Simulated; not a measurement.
## Electronic structure of CF3NSi (SMILES N#C[Si](F)(F)F) in real space

| atom | x (Å) | y (Å) | z (Å) |
| --- | --- | --- | --- |
| C | 1.1413 | -0.3841 | 0.4750 |
| F | -1.3263 | -1.1358 | -0.5878 |
| F | -0.2229 | 1.0248 | -1.5095 |
| F | -1.2442 | 1.0057 | 0.8763 |
| N | 2.1607 | -0.7201 | 0.9092 |
| Si | -0.4666 | 0.1453 | -0.2093 |

Geometry: PBE0-D4/def2-SVP.

These are results of an electronic-structure code, isolated molecule in a Gaussian basis; Kohn-Sham density functional theory, functional PBE0, not measurements.

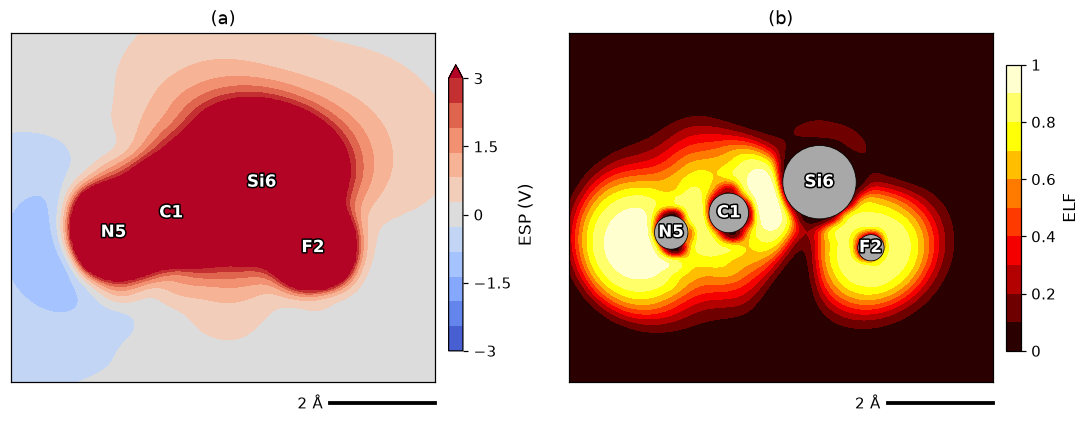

Figure 1. (a) molecular electrostatic potential; (b) electron localisation function on the plane of atoms C1, Si6 and F2. Grey discs cover the atomic cores in the ELF map.

> Describe what can be read from this map.

The section cuts through C, F, N and Si sites. C–N (1.16 Å): the ELF peaks at about 0.90 between the atoms; a multiple bond. Si–F (1.59 Å): the ELF peaks at about 0.85 in the valence shell of F, 0.6 Å from its nucleus, and is about 0.60 at the midpoint. C–Si (1.83 Å): the ELF peaks at about 1 between the atoms, as expected for localised, covalent bonding. The ELF also peaks beside F2 and N5, away from the bonds: lone-pair regions. In this plane, outside the dense part of the molecule, the potential is most negative (−1.3 V) near N5.

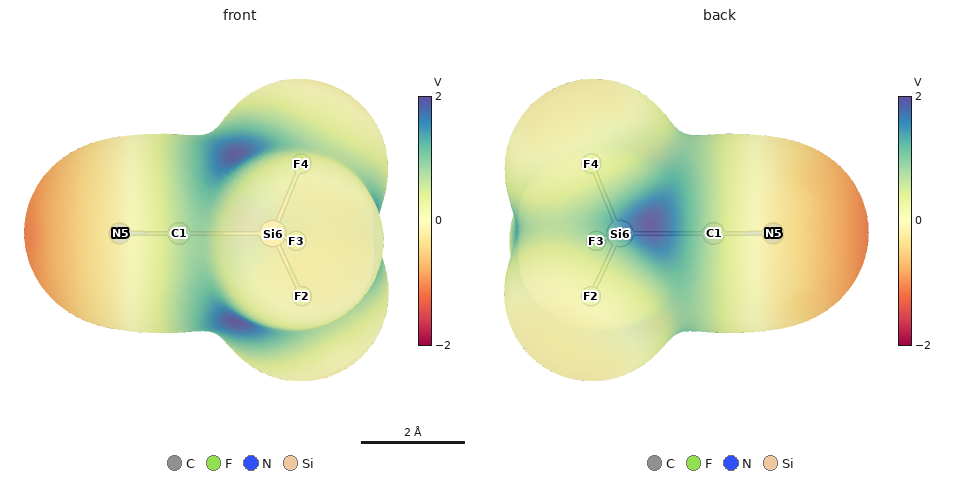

Figure 2. The molecular electrostatic potential painted on the density surface at 0.001 e/bohr³, seen from the front and from behind; red is negative and blue positive.

> Which sites attract a positive test charge, and which a negative one?

A positive charge is drawn to the negative regions and a negative charge to the positive ones. The most negative region (about −1.0 V) lies over N5, the most positive (about +1.9 V) over Si6. N5 is a likely acceptor of a hydrogen bond.

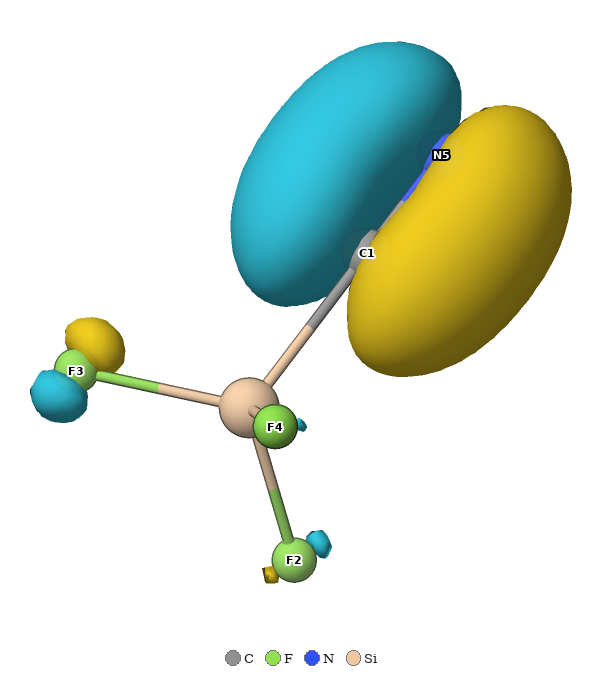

Figure 3. The HOMO at ±0.15 Å⁻³ᐟ² (yellow and cyan are the two phases), seen at an oblique angle.

> Where does this orbital lie, and at what energy?

By Hirshfeld shares it lies mainly on N5 (about 50 %) and C1 (about 40 %); π-bonding across N5–C1. It is one of a degenerate set, so its orientation is arbitrary. Its energy is −11.05 eV.

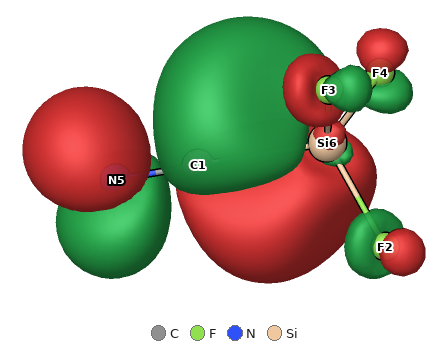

Figure 4. The LUMO at ±0.1 Å⁻³ᐟ² (green and red are the two phases), seen at a tilt.

> Describe this orbital and give its energy.

It lies mainly on N5 (about 35 %), C1 (about 30 %) and Si6 (about 25 %); π-antibonding (π*) across N5–C1. It is one of a degenerate set, so its orientation is arbitrary. Its energy is −1.60 eV.

Cost: the run behind this (6 atoms in its input) took 7.2 s (wall time) on 2 threads of Arm Neoverse V2. Launch command: `dft run input.yaml --threads 2 --pin off --max-ram 5220MiB --events-out events.jsonl --progress --plain --runs-dir runs`. The host was shared with other jobs. The program was a development build.
